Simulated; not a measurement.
# BeTe (model cell, started as NiAs type), mode at Γ of 177.7i cm⁻¹, pattern of space group no. 186: energy from the parent against largest atomic shift, fitted and tested on a withheld row

System: BeTe (model cell, started as NiAs type), mode at Γ of 177.7i cm⁻¹, pattern of space group no. 186, 2 Be and 2 Te in the cell. Cell as run: a = 3.804, b = 3.804, c = 5.971 Å, angles 90.0, 90.0, 120.0°, 4 atoms. From the study “BeTe (model cell, started as NiAs type): a soft mode frozen in”.

Method: DFT PBEsol, scalar-relativistic, plane waves, PAW; PAW set soft_1. Settings shared by all rows: cutoff 420 eV. Each path keeps the symmetry of its pattern, so a lower phase may lie along a pattern not tried. Spin-orbit coupling is left out, which can matter for the heavy elements here. A phonon run warned that its eigensolver left some bands unconverged in a pass. The starting cell was built on a prototype and not taken from a measurement, so the phase need not exist.

Computed values, one withheld:

```tsv
largest atomic shift (Å)	energy from the parent (meV/atom)
0	0.00
0.04	-0.44
0.08	-1.75
0.14	-5.18
0.22	-11.80
0.32	-20.92
0.45	-27.63
0.6	?
```

Choose a law, fit it, and give the withheld energy from the parent (largest atomic shift = 0.6 Å).

**Law.** Measured from the parent, where it is zero, the energy is expanded in even powers of the amplitude, as for a mode whose two signs are alike. In symbols, E = c2 u² + c4 u⁴ + c6 u⁶, with energy from the parent in meV/atom.

**Fit.** Least squares on 6 rows gives c2 = -280.074, c4 = 770.639 and c6 = -302.957.

```tsv
largest atomic shift (Å)	computed	fit	computed − fit
0.04	-0.44	-0.446	0.006
0.08	-1.75	-1.761	0.011
0.14	-5.18	-5.196	0.016
0.22	-11.80	-11.785	-0.015
0.32	-20.92	-20.924	0.004
0.45	-27.63	-27.630	0.000
```

The quadratic term is negative, so the parent is unstable along this mode; the fit's minimum lies at u = 0.455 Å, 27.6 meV/atom down.

**Prediction.** At largest atomic shift = 0.6 Å the law predicts -15.087 meV/atom. The computed value is -21.00 meV/atom, 5.913 below the prediction (39.2 % of it). The row lies beyond the fitted rows, so this is an extrapolation. The miss is 570 times the rms residual of the fit, 0.010.

So the prediction fails: the law follows the fitted rows but not this one.

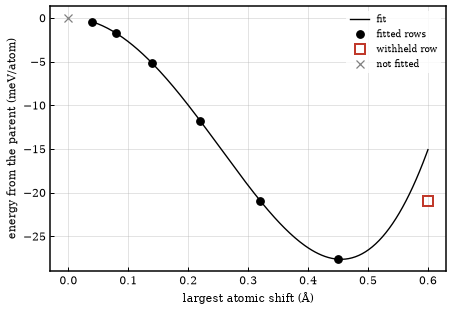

The rows, the fitted law and the withheld row.

Measured cost of this study's runs, whether or not they are used above (PBEsol, BeTe, 4 atoms, cutoff 420 eV), all on 4 threads of Arm Neoverse V1, shared host:

| run | k-mesh | q-mesh | runs | wall time |
| --- | --- | --- | --- | --- |
| SCF | 6×6×4 | – | 1 | 0.83 s |
| cell relaxation | 6×6×4 | – | 1 | 2.5 s |
| cell relaxation | 12×12×8 | – | 2 | 8.3 to 9.5 s each |
| DFPT phonons | 12×12×8 | – | 1 | 65 s |
| DFPT phonons | 12×12×8 | 3×3×2 | 1 | 12 min |
| SCF | 12×12×8 | – | 8 | 2.1 to 4.3 s each |

[Logs are printed without paths, hosts, clocks, repeated set-up lines and the standing remarks that a program may print on its own settings, such as how far it seeks lower states.]

[Hosts, paths, dates, database ids (printed as entryN), source tags and the programs' standing remarks are cut or masked in the printed files.]
